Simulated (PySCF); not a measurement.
# C5H8O (Methyl cyclopropyl ketone): levels of theory compared

Wanted: a comparison of 6 runs (HF/STO-3G, HF/3-21G, HF/def2-SVP, B3LYP/6-31G*, PBE0/def2-SVP, B3LYP/aug-cc-pVDZ) of C5H8O (Methyl cyclopropyl ketone). The job is set up through a Python script.

Program for the calculation: PySCF 2.14.0.

2 further runs of the same task are left out: 2 set aside as unsound or not needed.

## 1. The structure to begin with

C5H8O: 14 atoms, total charge 0, spin state singlet. As SMILES, `CC(=O)C1CC1`. The shape is that of a PBE0-D4/def2-TZVP optimisation. This is one conformer, not always the lowest.

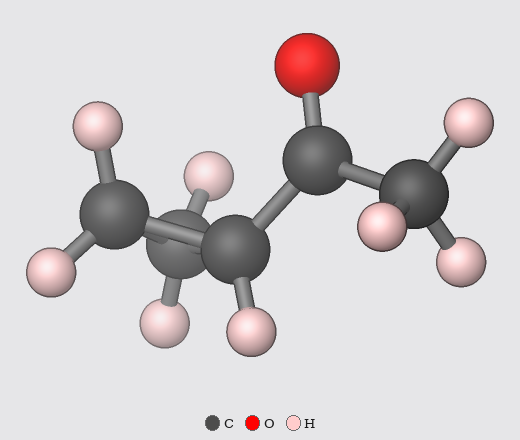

The structure, seen from a chosen angle (carbon dark grey, oxygen red, hydrogen pink).

## 2. Energy and gradient at HF/STO-3G (run 1)

run.py reads:

```python
# Methyl cyclopropyl ketone
import pyscf.grad
from pyscf import gto, scf

mol = gto.M(
    atom='''
C      0.348090    -0.218680     2.121730
C     -0.044790    -0.612660     0.725410
O     -0.435710    -1.726020     0.458330
C      0.073060     0.441780    -0.312770
C      0.451760    -0.003860    -1.705710
C     -0.938930     0.418870    -1.434190
H      0.224220    -1.060430     2.800250
H     -0.263720     0.624050     2.457040
H      1.388110     0.120650     2.134190
H      0.431610     1.409280     0.017080
H      1.098600     0.653830    -2.271830
H      0.635580    -1.064970    -1.817890
H     -1.689640    -0.358180    -1.363860
H     -1.278270     1.376320    -1.807790
''',
    charge=0,
    max_memory=1860,
    verbose=4,
    spin=0,
    basis='sto-3g',
)

mf = scf.RHF(mol)
mf.conv_tol = 1e-10
mf.kernel()
if not mf.converged:
    mf = mf.newton().run(mf.mo_coeff, mf.mo_occ)

e_tot = mf.e_tot
print('Final energy', e_tot)
grad = mf.Gradients().kernel()
mf.analyze()
```

Run with:

```
$ OMP_NUM_THREADS=1 python run.py
```

The log of the run:

```text
PySCF version 2.14.0

[... 69 lines left out ...]
Final energy -265.4770901628517
[... 15 lines left out ...]
Two-electron Energy =                  323.789123511950436
[... 5 lines left out ...]
MO #2   energy= -11.1200882864431  occ= 2
[... 3 lines left out ...]
MO #6   energy= -11.0452329345419  occ= 2
[... 3 lines left out ...]
MO #10  energy= -0.825885011392968 occ= 2
[... 3 lines left out ...]
MO #14  energy= -0.600620679588545 occ= 2
[... 3 lines left out ...]
MO #18  energy= -0.491698138233782 occ= 2
[... 3 lines left out ...]
MO #22  energy= -0.350704035880961 occ= 2
[... 3 lines left out ...]
MO #26  energy= 0.555792401490997  occ= 0
[... 3 lines left out ...]
MO #30  energy= 0.69650746230365   occ= 0
[... 3 lines left out ...]
MO #34  energy= 0.767979789726555  occ= 0
[... 3 lines left out ...]
MO #38  energy= 1.0450655480395    occ= 0
[... 16 lines left out ...]
pop of  2 O 2pz           1.85698
pop of  3 C 1s            1.99980
pop of  3 C 2s            1.01616
pop of  3 C 2px           1.11441
pop of  3 C 2py           1.02348
pop of  3 C 2pz           0.91943
pop of  4 C 1s            1.99979
pop of  4 C 2s            1.00644
pop of  4 C 2px           1.01951
pop of  4 C 2py           1.03385
pop of  4 C 2pz           1.00996
pop of  5 C 1s            1.99979
pop of  5 C 2s            1.00643
pop of  5 C 2px           0.94745
pop of  5 C 2py           1.04812
pop of  5 C 2pz           1.06776
pop of  6 H 1s            0.95276
pop of  7 H 1s            0.95583
pop of  8 H 1s            0.95583
pop of  9 H 1s            0.96235
pop of  10 H 1s           0.95654
pop of  11 H 1s           0.95059
pop of  12 H 1s           0.95058
pop of  13 H 1s           0.95654
 ** Mulliken atomic charges  **
charge of    0C =     -0.13140
charge of    1C =      0.16484
charge of    2O =     -0.18003
charge of    3C =     -0.07328
charge of    4C =     -0.06955
charge of    5C =     -0.06955
charge of    6H =      0.04724
charge of    7H =      0.04417
charge of    8H =      0.04417
charge of    9H =      0.03765
charge of   10H =      0.04346
charge of   11H =      0.04941
charge of   12H =      0.04942
charge of   13H =      0.04346
Dipole moment(X, Y, Z, Debye):  0.57738,  1.78496,  0.17489
```

Run time: 4.2 s. Hardware: 1 thread of Intel Xeon at 2.70GHz, shared host; peak memory 0.12 GiB.

## 3. Energy and gradient at HF/3-21G (run 2)

job.py reads:

```python
import pyscf.grad
from pyscf import gto

mol = gto.M(
    atom='''
C    0.348090  -0.218680   2.121730
C   -0.044790  -0.612660   0.725410
O   -0.435710  -1.726020   0.458330
C    0.073060   0.441780  -0.312770
C    0.451760  -0.003860  -1.705710
C   -0.938930   0.418870  -1.434190
H    0.224220  -1.060430   2.800250
H   -0.263720   0.624050   2.457040
H    1.388110   0.120650   2.134190
H    0.431610   1.409280   0.017080
H    1.098600   0.653830  -2.271830
H    0.635580  -1.064970  -1.817890
H   -1.689640  -0.358180  -1.363860
H   -1.278270   1.376320  -1.807790
''',
    spin=0,
    charge=0,
    verbose=4,
    basis='3-21g',
    max_memory=1860,
)

mf = mol.RHF()
mf.conv_tol = 1e-10
mf.kernel()
if not mf.converged:
    mf = mf.newton().run(mf.mo_coeff, mf.mo_occ)

e_tot = mf.e_tot
print(f'total energy: {e_tot:.8f} hartree')
grad = mf.Gradients().kernel()
dip = mf.dip_moment()
pop, q = mf.mulliken_pop()
```

Run with:

```
$ OMP_NUM_THREADS=1 python job.py
```

The log of the run:

```text
PySCF version 2.14.0

[... 70 lines left out ...]
converged SCF energy = -267.325047873161
total energy: -267.32504787 hartree
[... 11 lines left out ...]
Dipole moment(X, Y, Z, Debye):  0.91353,  2.85972,  0.22087
[... 46 lines left out ...]
pop of  5 C 1s            1.98830
pop of  5 C 2s            0.35801
pop of  5 C 3s            1.06497
pop of  5 C 2px           0.54676
pop of  5 C 2py           0.57191
pop of  5 C 2pz           0.51293
pop of  5 C 3px           0.33817
pop of  5 C 3py           0.58738
pop of  5 C 3pz           0.41368
pop of  6 H 1s            0.46273
pop of  6 H 2s            0.29062
pop of  7 H 1s            0.45977
pop of  7 H 2s            0.31196
pop of  8 H 1s            0.45977
pop of  8 H 2s            0.31193
pop of  9 H 1s            0.46759
pop of  9 H 2s            0.29712
pop of  10 H 1s           0.46884
pop of  10 H 2s           0.29879
pop of  11 H 1s           0.46396
pop of  11 H 2s           0.27776
pop of  12 H 1s           0.46396
pop of  12 H 2s           0.27773
pop of  13 H 1s           0.46884
pop of  13 H 2s           0.29879
 ** Mulliken atomic charges  **
charge of    0C =     -0.66925
charge of    1C =      0.60434
charge of    2O =     -0.58618
charge of    3C =     -0.50453
charge of    4C =     -0.38211
charge of    5C =     -0.38211
charge of    6H =      0.24665
charge of    7H =      0.22827
charge of    8H =      0.22830
charge of    9H =      0.23528
charge of   10H =      0.23237
charge of   11H =      0.25828
charge of   12H =      0.25831
charge of   13H =      0.23237
```

Run time: 5.1 s. Hardware: 1 thread of Intel Xeon at 2.70GHz, shared host; peak memory 0.14 GiB.

Runs 3 to 5 aren't shown in full; the table further down has their settings and results.

## 4. Energy and gradient at B3LYP/aug-cc-pVDZ (run 6)

calc.py reads:

```python
from pyscf import gto, dft

mol = gto.M(
    atom=[
    ('C', (0.348090, -0.218680, 2.121730)),
    ('C', (-0.044790, -0.612660, 0.725410)),
    ('O', (-0.435710, -1.726020, 0.458330)),
    ('C', (0.073060, 0.441780, -0.312770)),
    ('C', (0.451760, -0.003860, -1.705710)),
    ('C', (-0.938930, 0.418870, -1.434190)),
    ('H', (0.224220, -1.060430, 2.800250)),
    ('H', (-0.263720, 0.624050, 2.457040)),
    ('H', (1.388110, 0.120650, 2.134190)),
    ('H', (0.431610, 1.409280, 0.017080)),
    ('H', (1.098600, 0.653830, -2.271830)),
    ('H', (0.635580, -1.064970, -1.817890)),
    ('H', (-1.689640, -0.358180, -1.363860)),
    ('H', (-1.278270, 1.376320, -1.807790)),
],
    max_memory=1860,
    basis='aug-cc-pvdz',
    verbose=4,
)

mf = dft.RKS(mol)
mf.xc = 'b3lyp'
mf.conv_tol = 1e-10
mf.grids.level = 5
mf.kernel()
if not mf.converged:
    mf = mf.newton().run(mf.mo_coeff, mf.mo_occ)

e_tot = mf.e_tot
print('E(%s) = %.9f' % ('B3LYP', e_tot))
grad = mf.nuc_grad_method().kernel()
mf.analyze()
```

Run with:

```
$ OMP_NUM_THREADS=1 python calc.py
```

The log of the run:

```text
PySCF version 2.14.0

[... 107 lines left out ...]
MO #1   energy= -19.1339806578905  occ= 2
[... 18 lines left out ...]
MO #20  energy= -0.362413824347067 occ= 2
[... 18 lines left out ...]
MO #39  energy= 0.0931146717215241 occ= 0
[... 18 lines left out ...]
MO #58  energy= 0.236267264512684  occ= 0
[... 18 lines left out ...]
MO #77  energy= 0.393991367335896  occ= 0
[... 18 lines left out ...]
MO #96  energy= 0.553788828570478  occ= 0
[... 18 lines left out ...]
MO #115 energy= 0.782283980753034  occ= 0
[... 18 lines left out ...]
MO #134 energy= 1.15004345200102   occ= 0
[... 18 lines left out ...]
MO #153 energy= 1.60334769549784   occ= 0
[... 18 lines left out ...]
MO #172 energy= 1.99479598907626   occ= 0
[... 18 lines left out ...]
MO #191 energy= 2.49333566432689   occ= 0
[... 18 lines left out ...]
MO #210 energy= 3.75752484156165   occ= 0
[... 188 lines left out ...]
pop of  11 H 2px          0.00070
pop of  11 H 2py          0.00142
pop of  11 H 2pz          0.00099
pop of  11 H 3px          0.00064
pop of  11 H 3py          0.00035
pop of  11 H 3pz          0.00099
pop of  12 H 1s           0.86168
pop of  12 H 2s           0.00337
pop of  12 H 3s           0.00246
pop of  12 H 2px          0.00148
pop of  12 H 2py          0.00105
pop of  12 H 2pz          0.00058
pop of  12 H 3px          0.00057
pop of  12 H 3py          0.00070
pop of  12 H 3pz          0.00071
pop of  13 H 1s           0.87536
pop of  13 H 2s           0.00319
pop of  13 H 3s           0.00200
pop of  13 H 2px          0.00107
pop of  13 H 2py          0.00097
pop of  13 H 2pz          0.00051
pop of  13 H 3px          0.00087
pop of  13 H 3py          0.00031
pop of  13 H 3pz          0.00027
 ** Mulliken atomic charges  **
charge of    0C =     -0.35577
charge of    1C =      0.39124
charge of    2O =     -0.44994
charge of    3C =     -0.15199
charge of    4C =     -0.19926
charge of    5C =     -0.19926
charge of    6H =      0.12524
charge of    7H =      0.12343
charge of    8H =      0.12345
charge of    9H =      0.10714
charge of   10H =      0.11547
charge of   11H =      0.12739
charge of   12H =      0.12740
charge of   13H =      0.11547
Dipole moment(X, Y, Z, Debye):  0.89144,  2.83066,  0.15362
```

It took 6.8 min on 1 thread of Intel Xeon at 2.70GHz, shared host; peak memory 1.8 GiB.

## 5. Overview of the runs

```tsv
run	level	Cartesian functions	integration grid	energy (Eh)	dipole moment (D)	HOMO energy (eV)	LUMO energy (eV)	wall time
1	HF/STO-3G	no	–	-265.477090	1.88	-8.70	7.93	4.2 s
2	HF/3-21G	no	–	-267.325048	3.01	-10.80	4.48	5.1 s
3	HF/def2-SVP	no	–	-268.635761	3.15	-11.12	4.20	26 s
4	B3LYP/6-31G* (Cartesian functions)	yes	5	-270.543326	2.73	-6.61	-0.16	66 s
5	PBE0/def2-SVP	no	5	-270.033699	2.78	-7.10	-0.17	91 s
6	B3LYP/aug-cc-pVDZ	no	5	-270.576329	2.97	-6.96	-0.64	6.8 min
```

## 6. Results

| quantity | value |
| --- | --- |
| run 6: total energy | -270.57633 Eh |
| run 6: dipole moment | 2.97 D |
| run 6: HOMO energy | -6.96 eV |
| run 6: LUMO energy | -0.64 eV |
| run 6: HOMO–LUMO gap | 6.31 eV |
| run 6: largest force on an atom | 1.032 eV/Å |

The dipole moment (its size) runs from 1.88 D (HF/STO-3G) to 3.15 D (HF/def2-SVP). The HOMO–LUMO gap runs from 6.31 eV (B3LYP/aug-cc-pVDZ) to 16.63 eV (HF/STO-3G). The two ends differ in method and basis. Totals of different functionals can't be ranked against each other. In run 1 the basis is minimal, so the values are rough. All runs together took 10 min, the longest 6.8 min.
